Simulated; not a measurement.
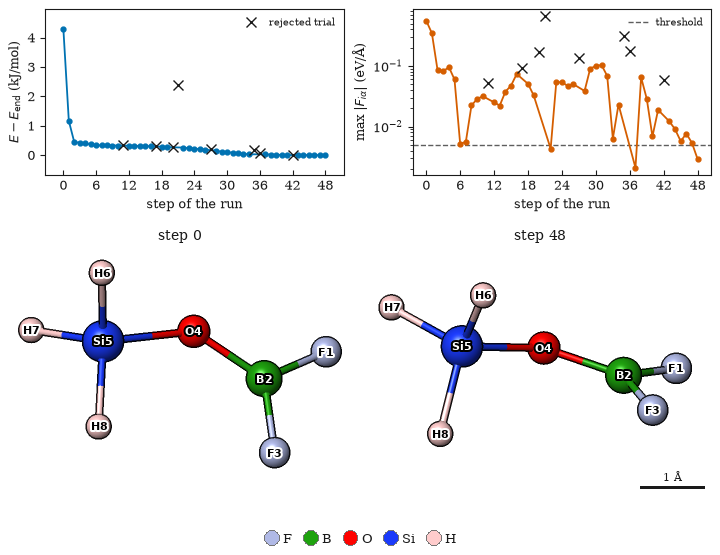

First and last geometry of a relaxation of BSiH3OF2, with the history of the run. Style: ball-and-stick. Shown at a tilt.

The start comes from PBE-D4/def2-SVP.

These are results of RKS PBE0-D4/def2-TZVP, not measurements. (force threshold 0.005 eV/Å; at most 150 steps)

Q: Read the history and describe the run.

A: It converged. The energy falls by 4.30 kJ/mol in 40 accepted moves (48 points after the start). The largest force component goes from 0.56 to 0.0029 eV/Å. The line search rejected the trial steps at points 11, 17, 20, 21, 27, 35, 36, 42 of the run, counted from 0. The forces were under the threshold at step 22 (counted from 0), but the run went on from there. The largest move after the best rigid fit is that of F3, 0.91 Å. By element the largest moves are F 0.91 Å, H 0.50 Å, O 0.38 Å, Si 0.11 Å, B 0.07 Å. Some distances before and after: O4–Si5 1.696 → 1.661 Å, Si5–H6 1.499 → 1.483 Å, F1–B2 1.332 → 1.319 Å, B2–O4 1.351 → 1.339 Å. Among other motions, groups turn about O4–Si5 by about 55°. The run took about 3 core-minutes on a shared host.
